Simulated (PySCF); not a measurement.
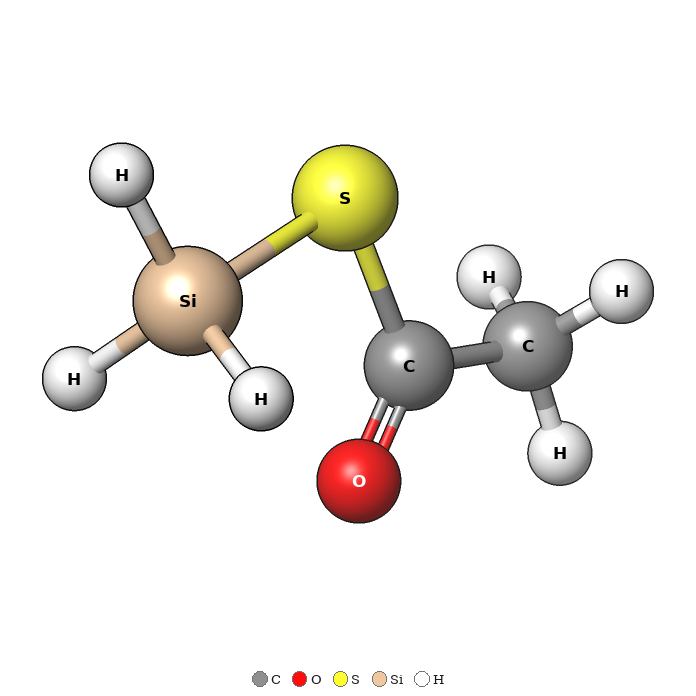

The geometry was computed by an optimisation with PBE0-D3(BJ)/def2-SVP. No frequency run is at hand to confirm it as a minimum. Program: PySCF 2.14.0.

Tabulate HOMO energy (eV) at these levels: B3LYP/pcSseg-2; B97-D/pcSseg-2; BLYP/pcSseg-2; BP86/pcSseg-2; HF/pcSseg-2; KT2/pcSseg-2; KT3/pcSseg-2; LDA/pcSseg-2; OPBE/pcSseg-2; PBE/pcSseg-2.

| level | HOMO energy (eV) |
| --- | --- |
| B3LYP/pcSseg-2 | −7.56 |
| B97-D/pcSseg-2 | −6.40 |
| BLYP/pcSseg-2 | −6.27 |
| BP86/pcSseg-2 | −6.49 |
| HF/pcSseg-2 | −10.55 |
| KT2/pcSseg-2 | −6.53 |
| KT3/pcSseg-2 | −6.52 |
| LDA/pcSseg-2 | −6.55 |
| OPBE/pcSseg-2 | −6.35 |
| PBE/pcSseg-2 | −6.39 |

Timing: 10 timed runs behind this (inputs of 11 atoms) took 20 to 42 s of wall time each (median 40 s), on one thread of Arm Neoverse V2. The hosts were shared with other jobs, which can slow a run.
